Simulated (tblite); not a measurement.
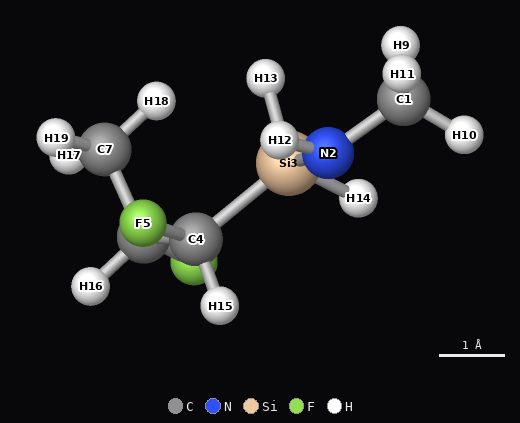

**Figure 1.** The starting structure (ball-and-stick view, seen at a tilt; atoms are numbered from 1 in the order of the input).

C4H11F2NSi: geometry relaxation (part 1 of 4)

C4H11F2NSi, SMILES CN[SiH2][C@@H](F)[C@@H](C)F, computed with GFN2-xTB geometry optimisation, gas phase (tblite 0.8.0).

It belongs to a series of runs on one base structure; here: constitutional isomer.

### The program's output
```
step      E/eV     max force
  0    -769.92636    1.991
  1    -770.08758    0.755
  2    -770.13927    0.487
  3    -770.17773    0.441
  4    -770.19480    0.297
  5    -770.20633    0.204
  6    -770.21487    0.189
  7    -770.22191    0.209
  8    -770.22831    0.196
  9    -770.23477    0.156
 10    -770.24169    0.204
 11    -770.24910    0.220
 12    -770.25640    0.173
 13    -770.26289    0.174
 14    -770.26892    0.180
 15    -770.27560    0.203
 16    -770.28244    0.203
 17    -770.28814    0.150
 18    -770.29231    0.129
 19    -770.29489    0.314
 20    -770.29626    0.268
 21    -770.30073    0.144
 22    -770.30432    0.245
 23    -770.30719    0.216
 24    -770.31107    0.162
 25    -770.31540    0.138
 26    -770.31804    0.163
 27    -770.31846    0.447
 28    -770.32154    0.113
 29    -770.32313    0.091
 30    -770.32571    0.160
 31    -770.32720    0.153
 32    -770.32874    0.088
 33    -770.32994    0.080
 34    -770.33111    0.110
 35    -770.33221    0.120
 36    -770.33332    0.105
 37    -770.33425    0.067
 38    -770.33498    0.064
 39    -770.33566    0.083
 40    -770.33654    0.097
 41    -770.33755    0.093
 42    -770.33853    0.080
 43    -770.33935    0.068
 44    -770.34006    0.123
 45    -770.34087    0.084
 46    -770.34191    0.086
 47    -770.34287    0.063
 48    -770.34355    0.062
 49    -770.34433    0.068
 50    -770.34503    0.060
 51    -770.34579    0.066
 52    -770.34673    0.079
 53    -770.34799    0.078
 54    -770.34946    0.091
 55    -770.35084    0.073
 56    -770.35194    0.079
 57    -770.35279    0.068
 58    -770.35347    0.047
 59    -770.35396    0.048
 60    -770.35422    0.035
 61    -770.35427    0.070
 62    -770.35449    0.037
 63    -770.35461    0.024
 64    -770.35477    0.029
 65    -770.35491    0.029
 66    -770.35508    0.026
 67    -770.35525    0.028
 68    -770.35540    0.023
 69    -770.35551    0.023
 70    -770.35560    0.019
 71    -770.35567    0.015
 72    -770.35572    0.018
 73    -770.35576    0.019
 74    -770.35579    0.015
 75    -770.35582    0.014
 76    -770.35585    0.014
 77    -770.35588    0.012
 78    -770.35591    0.013
 79    -770.35593    0.013
 80    -770.35595    0.011
 81    -770.35598    0.013
 82    -770.35601    0.016
 83    -770.35604    0.014
 84    -770.35607    0.010
```

### Trajectory as extended XYZ (Å, eV, eV/Å), 43 of the 85 frames kept, from step=0 to step=84
```
19
Properties=species:S:1:pos:R:3:forces:R:3 step=0 energy=-769.92636
C     3.1918    0.3108   -0.8022    0.1800   1.1660  -0.3230
N     2.0934    0.4696    0.1254   -1.5450  -0.5100   0.1600
Si    0.6170   -0.3780   -0.3224    1.9240  -0.1970  -0.4720
C    -0.6649   -0.1655    1.0093    0.2650  -0.2520   1.0210
F    -0.6540    1.1515    1.4500   -0.3290   0.0400  -0.0190
C    -2.0632   -0.5548    0.5962   -0.6600   0.1380   1.0980
C    -2.5656    0.2671   -0.5572   -1.1650  -0.2610  -0.2210
F    -2.1179   -1.9112    0.2857    0.2470   0.5110   0.1350
H     2.7953    0.2400   -1.8430    0.6570  -0.0050   0.5540
H     3.8289   -0.5496   -0.5720   -0.4670   0.0340   0.0040
H     3.8171    1.2181   -0.6877   -0.0900  -0.5150  -0.4160
H     1.9025    1.4369    0.4079    0.4410  -0.5270  -0.1520
H     0.1554    0.1120   -1.6133   -0.0900   0.0790  -0.3120
H     0.9378   -1.8073   -0.4525   -0.0550   0.1300   0.0650
H    -0.3719   -0.7562    1.8969   -0.1300   0.1030  -0.1770
H    -2.7412   -0.4038    1.4910    0.3530  -0.3050  -0.6760
H    -3.5936   -0.1195   -0.7797    0.8670   0.3430  -0.2520
H    -1.8798    0.1473   -1.4115   -0.7660   0.3140   0.3730
H    -2.6970    1.3018   -0.2131    0.3610  -0.2840  -0.3890
19
Properties=species:S:1:pos:R:3:forces:R:3 step=2 energy=-770.13927
C     3.1902    0.3346   -0.8038   -0.1260   0.0170   0.2460
N     2.0660    0.4597    0.1253    0.2780  -0.0200  -0.1400
Si    0.6572   -0.3874   -0.3363   -0.2170  -0.2070  -0.2060
C    -0.6563   -0.1704    1.0274    0.1310   0.0450  -0.1390
F    -0.6643    1.1531    1.4504   -0.1560   0.0010   0.0340
C    -2.0754   -0.5490    0.6187    0.2230   0.1260  -0.0950
C    -2.5901    0.2610   -0.5561    0.0580  -0.0090   0.3060
F    -2.1099   -1.8958    0.2912    0.1670   0.1690   0.1310
H     2.8162    0.2409   -1.8281    0.3380   0.0680   0.0460
H     3.8108   -0.5443   -0.5726   -0.4220   0.1700   0.0240
H     3.8182    1.2093   -0.7001    0.1680   0.1260  -0.1840
H     1.9150    1.4211    0.4055    0.1510  -0.1340   0.1160
H     0.1531    0.1136   -1.6223   -0.0100  -0.0300  -0.1280
H     0.9375   -1.8061   -0.4507    0.0850  -0.2090   0.0100
H    -0.3741   -0.7566    1.8984    0.0230  -0.0990   0.2400
H    -2.7363   -0.4130    1.4773   -0.2080  -0.1300   0.1620
H    -3.5760   -0.1121   -0.7909   -0.1900  -0.0390  -0.3290
H    -1.9055    0.1570   -1.3994   -0.4460   0.1410   0.1370
H    -2.6860    1.2937   -0.2263    0.1530   0.0160  -0.2310
19
Properties=species:S:1:pos:R:3:forces:R:3 step=4 energy=-770.19480
C     3.1854    0.3466   -0.7936    0.1400   0.0070  -0.0800
N     2.0664    0.4536    0.1185    0.0000  -0.0010  -0.0220
Si    0.6615   -0.4008   -0.3523   -0.2960   0.0150   0.0130
C    -0.6456   -0.1701    1.0291   -0.0150   0.0460  -0.0020
F    -0.6766    1.1536    1.4524    0.0200  -0.0130   0.0220
C    -2.0694   -0.5404    0.6257    0.0560  -0.0380   0.0330
C    -2.5998    0.2580   -0.5406   -0.0390   0.0660   0.0020
F    -2.0965   -1.8820    0.3002    0.1480  -0.1140   0.0250
H     2.8432    0.2456   -1.8214    0.0960   0.0900  -0.2010
H     3.7813   -0.5351   -0.5698   -0.0450  -0.1220   0.1520
H     3.8283    1.2132   -0.7149    0.1210   0.1430  -0.0030
H     1.9283    1.4079    0.4124    0.0060   0.0190   0.2080
H     0.1516    0.1121   -1.6337   -0.0010  -0.0760  -0.0900
H     0.9426   -1.8190   -0.4496    0.0840  -0.2230  -0.0110
H    -0.3739   -0.7609    1.9108    0.0160   0.0550   0.0070
H    -2.7447   -0.4241    1.4805   -0.0480  -0.0410   0.1590
H    -3.5794   -0.1110   -0.8128   -0.2000  -0.0300  -0.0500
H    -1.9389    0.1682   -1.3895   -0.0220  -0.0100  -0.1550
H    -2.6736    1.2939   -0.2436   -0.0210   0.2260  -0.0060
19
Properties=species:S:1:pos:R:3:forces:R:3 step=6 energy=-770.21487
C     3.1913    0.3530   -0.7948    0.0580   0.0130  -0.1010
N     2.0640    0.4510    0.1128   -0.1270   0.0510  -0.1300
Si    0.6503   -0.4068   -0.3586    0.1090  -0.0400   0.0260
C    -0.6429   -0.1676    1.0312   -0.1170   0.0150   0.0660
F    -0.6803    1.1538    1.4549    0.0720   0.0470   0.0270
C    -2.0667   -0.5391    0.6317   -0.1670  -0.0390   0.0110
C    -2.6081    0.2608   -0.5354   -0.0790   0.0530  -0.1230
F    -2.0811   -1.8824    0.3058    0.1020  -0.0570   0.0010
H     2.8616    0.2535   -1.8301    0.0620   0.0810  -0.0980
H     3.7662   -0.5386   -0.5592    0.0680  -0.0740   0.0940
H     3.8396    1.2223   -0.7212    0.0120  -0.0230   0.0740
H     1.9345    1.4019    0.4284   -0.0230  -0.0770   0.1600
H     0.1506    0.1064   -1.6447   -0.0160  -0.0970  -0.0570
H     0.9493   -1.8360   -0.4496    0.0010   0.0430   0.0060
H    -0.3727   -0.7589    1.9159    0.0230   0.0830  -0.0560
H    -2.7495   -0.4319    1.4900    0.0910  -0.0390   0.0140
H    -3.5906   -0.1109   -0.8237    0.0040   0.0770   0.1390
H    -1.9554    0.1724   -1.3940    0.0080  -0.0430  -0.0730
H    -2.6698    1.3063   -0.2517   -0.0790   0.0260   0.0210
19
Properties=species:S:1:pos:R:3:forces:R:3 step=8 energy=-770.22831
C     3.1987    0.3561   -0.8009   -0.0510  -0.0160   0.0200
N     2.0575    0.4536    0.0982   -0.0300   0.0660  -0.1820
Si    0.6455   -0.4132   -0.3610    0.1290  -0.0190  -0.0250
C    -0.6490   -0.1638    1.0341   -0.0220   0.0340  -0.0620
F    -0.6776    1.1571    1.4585    0.0400   0.0490   0.0030
C    -2.0734   -0.5403    0.6336   -0.0320   0.0450  -0.0600
C    -2.6166    0.2662   -0.5384    0.0020  -0.0380   0.0010
F    -2.0637   -1.8868    0.3095    0.0090   0.0680  -0.0200
H     2.8786    0.2649   -1.8436    0.0860   0.0340   0.0420
H     3.7603   -0.5449   -0.5458    0.0320   0.0950  -0.0360
H     3.8485    1.2274   -0.7195   -0.0420  -0.1280   0.0950
H     1.9367    1.3929    0.4517   -0.0050  -0.1210   0.0890
H     0.1490    0.0946   -1.6556   -0.0140  -0.1300   0.0130
H     0.9543   -1.8455   -0.4491   -0.0340   0.1280   0.0240
H    -0.3702   -0.7521    1.9165   -0.0090   0.0400  -0.0260
H    -2.7481   -0.4399    1.4992    0.0390  -0.0440  -0.0590
H    -3.6009   -0.1060   -0.8217    0.0140   0.1030   0.1380
H    -1.9660    0.1720   -1.4024   -0.0460  -0.0310   0.0430
H    -2.6733    1.3167   -0.2556   -0.0660  -0.1350   0.0000
19
Properties=species:S:1:pos:R:3:forces:R:3 step=10 energy=-770.24169
C     3.2033    0.3581   -0.8061   -0.0510  -0.0070   0.0760
N     2.0484    0.4610    0.0704    0.0260   0.0410  -0.0540
Si    0.6470   -0.4198   -0.3652   -0.1060   0.0600  -0.0520
C    -0.6555   -0.1568    1.0319    0.1460   0.0650  -0.1140
F    -0.6715    1.1639    1.4618   -0.0050   0.0160  -0.0560
C    -2.0803   -0.5383    0.6315    0.1940   0.0570  -0.0250
C    -2.6248    0.2687   -0.5409    0.0450  -0.0790   0.1160
F    -2.0457   -1.8865    0.3111   -0.0660   0.1000  -0.0640
H     2.9023    0.2788   -1.8551    0.0700  -0.0280   0.0640
H     3.7575   -0.5447   -0.5350    0.0100   0.1090  -0.1110
H     3.8549    1.2236   -0.7097    0.0040  -0.0490   0.1020
H     1.9386    1.3754    0.4829    0.0400  -0.0710   0.0390
H     0.1461    0.0719   -1.6656   -0.0270  -0.1320   0.0220
H     0.9571   -1.8467   -0.4468   -0.0170   0.0250   0.0360
H    -0.3689   -0.7416    1.9143   -0.0500   0.0020  -0.0350
H    -2.7444   -0.4511    1.5044   -0.0510  -0.0110  -0.0760
H    -3.6122   -0.0936   -0.8088   -0.0990   0.0200   0.0530
H    -1.9795    0.1687   -1.4086   -0.0560  -0.0240   0.0650
H    -2.6822    1.3182   -0.2588   -0.0080  -0.0920   0.0150
19
Properties=species:S:1:pos:R:3:forces:R:3 step=12 energy=-770.25640
C     3.2063    0.3625   -0.8079    0.0360   0.0430   0.0410
N     2.0350    0.4731    0.0324   -0.0320   0.0270   0.1020
Si    0.6443   -0.4240   -0.3748   -0.1580   0.0600  -0.0370
C    -0.6526   -0.1435    1.0234    0.1180   0.0420  -0.0140
F    -0.6644    1.1744    1.4612   -0.0090   0.0320  -0.1070
C    -2.0766   -0.5322    0.6295    0.1470  -0.0100   0.0320
C    -2.6348    0.2662   -0.5368   -0.0300  -0.0110   0.0670
F    -2.0273   -1.8785    0.3077   -0.0540   0.0120  -0.1070
H     2.9380    0.2941   -1.8644   -0.0010  -0.0540   0.0210
H     3.7550   -0.5377   -0.5295    0.0340  -0.0370  -0.0850
H     3.8639    1.2157   -0.6894    0.0610   0.1120   0.1020
H     1.9453    1.3468    0.5253    0.0860  -0.0190   0.0040
H     0.1395    0.0332   -1.6784   -0.0820  -0.0780  -0.0780
H     0.9592   -1.8465   -0.4407   -0.0090  -0.0790   0.0490
H    -0.3709   -0.7281    1.9079   -0.0140  -0.0220  -0.0460
H    -2.7421   -0.4660    1.5035   -0.0220   0.0580  -0.0600
H    -3.6324   -0.0767   -0.7882   -0.0980  -0.0970   0.0290
H    -2.0019    0.1627   -1.4113   -0.0360  -0.0370   0.0190
H    -2.6931    1.3137   -0.2617    0.0630   0.0570   0.0670
19
Properties=species:S:1:pos:R:3:forces:R:3 step=14 energy=-770.26892
C     3.2121    0.3712   -0.8068    0.0720   0.0550   0.0240
N     2.0177    0.4883   -0.0026   -0.0120   0.0250   0.0710
Si    0.6341   -0.4260   -0.3886    0.0610  -0.0220  -0.0340
C    -0.6433   -0.1268    1.0142   -0.0780  -0.0330   0.0550
F    -0.6574    1.1889    1.4526    0.0070   0.0540  -0.1150
C    -2.0654   -0.5263    0.6291   -0.1070  -0.0420  -0.0170
C    -2.6491    0.2636   -0.5283   -0.0760   0.0820  -0.0310
F    -2.0102   -1.8690    0.2965    0.0070  -0.0500  -0.0970
H     2.9772    0.3074   -1.8720   -0.0560  -0.0060   0.0600
H     3.7539   -0.5331   -0.5293    0.0220  -0.0930  -0.0190
H     3.8775    1.2151   -0.6604    0.0060   0.1250   0.0670
H     1.9594    1.3133    0.5716    0.0880  -0.0350  -0.0290
H     0.1256   -0.0142   -1.6994   -0.1120  -0.0210  -0.1390
H     0.9604   -1.8511   -0.4301   -0.0420  -0.0410   0.0610
H    -0.3729   -0.7151    1.8984    0.0770  -0.0180  -0.0060
H    -2.7400   -0.4780    1.4984    0.0650   0.0900  -0.0020
H    -3.6593   -0.0656   -0.7631    0.0430  -0.1340   0.0740
H    -2.0304    0.1537   -1.4123   -0.0530  -0.0330  -0.0040
H    -2.6996    1.3128   -0.2602    0.0890   0.0980   0.0790
19
Properties=species:S:1:pos:R:3:forces:R:3 step=16 energy=-770.28244
C     3.2230    0.3834   -0.8014    0.0360  -0.0090   0.0310
N     2.0011    0.5072   -0.0344    0.0830  -0.0090  -0.0620
Si    0.6256   -0.4282   -0.4065    0.1910  -0.0500  -0.0430
C    -0.6375   -0.1111    1.0054   -0.1510  -0.0920  -0.0380
F    -0.6495    1.2083    1.4323   -0.0060  -0.0170  -0.0950
C    -2.0583   -0.5225    0.6256   -0.1910  -0.0110  -0.0690
C    -2.6680    0.2663   -0.5194   -0.0140   0.0820  -0.0440
F    -1.9939   -1.8613    0.2750    0.0270  -0.0150  -0.0330
H     3.0133    0.3205   -1.8730   -0.0610   0.0940   0.1050
H     3.7553   -0.5333   -0.5329   -0.0270  -0.0070   0.0660
H     3.8915    1.2239   -0.6223   -0.0890   0.0090  -0.0130
H     1.9818    1.2743    0.6174    0.0300  -0.0670  -0.0370
H     0.1014   -0.0679   -1.7314   -0.0430   0.0010  -0.0280
H     0.9573   -1.8585   -0.4131   -0.0660   0.0300   0.0540
H    -0.3693   -0.7028    1.8874    0.1140   0.0390   0.0310
H    -2.7336   -0.4826    1.4920    0.0710   0.0350   0.0940
H    -3.6857   -0.0653   -0.7291    0.1300  -0.0620   0.0870
H    -2.0649    0.1410   -1.4126   -0.0820   0.0170  -0.0290
H    -2.6993    1.3180   -0.2512    0.0490   0.0330   0.0220
19
Properties=species:S:1:pos:R:3:forces:R:3 step=18 energy=-770.29231
C     3.2321    0.3897   -0.7956   -0.0150  -0.0440   0.0170
N     1.9974    0.5174   -0.0518    0.0390  -0.0400  -0.0690
Si    0.6287   -0.4307   -0.4192    0.0340  -0.0090  -0.0100
C    -0.6409   -0.1081    0.9972    0.0280  -0.0530  -0.1140
F    -0.6460    1.2174    1.4121   -0.0370  -0.0880  -0.0870
C    -2.0626   -0.5217    0.6201    0.0220   0.0090   0.0070
C    -2.6788    0.2728   -0.5159    0.0520  -0.0050   0.0220
F    -1.9860   -1.8582    0.2587   -0.0430   0.0320   0.0080
H     3.0272    0.3323   -1.8664   -0.0210   0.1100   0.0300
H     3.7558   -0.5348   -0.5323   -0.0130   0.0490   0.0950
H     3.8942    1.2319   -0.6006   -0.0590  -0.0380  -0.0430
H     1.9972    1.2490    0.6384   -0.0200  -0.0540   0.0010
H     0.0842   -0.0976   -1.7511    0.0500   0.0020   0.0950
H     0.9509   -1.8624   -0.3993   -0.0400   0.0110   0.0320
H    -0.3601   -0.6940    1.8820    0.0460   0.0830  -0.0210
H    -2.7261   -0.4811    1.4939    0.0150  -0.0380   0.0870
H    -3.6938   -0.0718   -0.7045    0.0300   0.0320   0.0360
H    -2.0885    0.1346   -1.4148   -0.0570   0.0590  -0.0560
H    -2.6946    1.3245   -0.2432   -0.0090  -0.0180  -0.0330
```

Timing: the GFN2-xTB geometry optimisation behind this (19 atoms in its input) took 1.9 s (wall time) on one thread of Intel Xeon at 2.5 GHz, with a peak memory of 0.18 GiB. The host was shared, so the time is rough.
